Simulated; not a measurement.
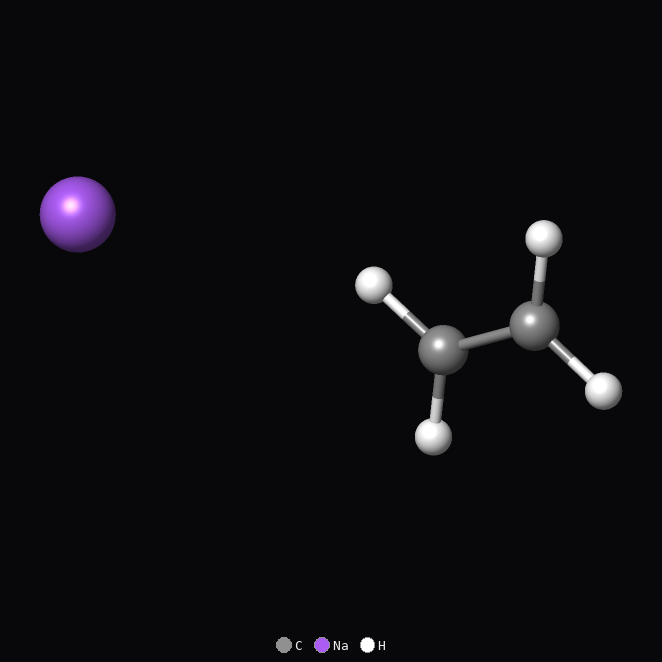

State: charge −1, singlet. The computed structure is the end point of a PBE0-D4/def2-TZVPD optimisation. No frequency run is at hand to confirm it as a minimum. Method: RKS PBE0-D4/def2-TZVPPD.

Question: Give the dispersion correction at this level.

Answer: −10.1 kJ/mol.

Timing: the PBE0-D4/def2-TZVPPD run behind this (7 atoms in its input) took 1.9 s of wall time on 2 threads of Arm Neoverse V2. The host was shared with other jobs. The program was a development build.
